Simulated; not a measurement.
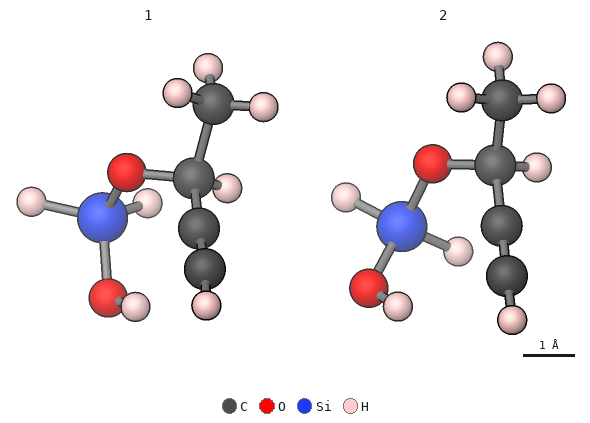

Two geometries of C₄H₈O₂Si, drawn at one scale. One is the start of a relaxation, the other its converged end. A ball-and-stick model, seen from a free direction.

Theory: RKS B3LYP-D4/def2-SVP. Settings: no spin polarisation; force threshold 0.015 eV/Å; at most 40 steps.

Q: Which one is relaxed?

A: Structure 2 is the relaxed one. The run was meant to prepare an end point of a later path (torsion) calculation, from a guessed geometry; whether the relaxed structure still is that end point isn't judged here. Over 17 accepted moves (19 points after the start) the energy falls by 11.6 kcal/mol. Largest force component: 3.3 eV/Å at the start, 0.012 eV/Å at the end. The line search rejected the trial steps at points 10, 12 of the run, counted from 0. The largest move after the best rigid fit is that of an H atom, 1.08 Å. Largest moves by element: H 1.08 Å, O 0.92 Å, C 0.57 Å, Si 0.20 Å. Near-neighbour distances that change, for instance: C–C 1.634 → 1.527 Å, C–H 1.035 → 1.109 Å, C–H 1.015 → 1.074 Å, C–H 1.062 → 1.100 Å. Bond angles that change, for instance: C–O–Si 119.1° → 125.0°, C–C–H 111.9° → 106.9°, H–C–H 113.9° → 109.2°. Among other motions, groups turn about C–O by about 35°, O–Si by about 35°.

Time and hardware: the B3LYP-D4/def2-SVP relaxation behind this (15 atoms in its input) took 89 s on 2 threads of Arm Neoverse V2, with a peak memory of 0.41 GiB. Launch command: `dft run input.yaml --threads 2 --pin off --max-ram 3072MiB --backend cpu --events-out ev --progress --plain --runs-dir out`. The host was shared, so the time is rough. The program was a development build.
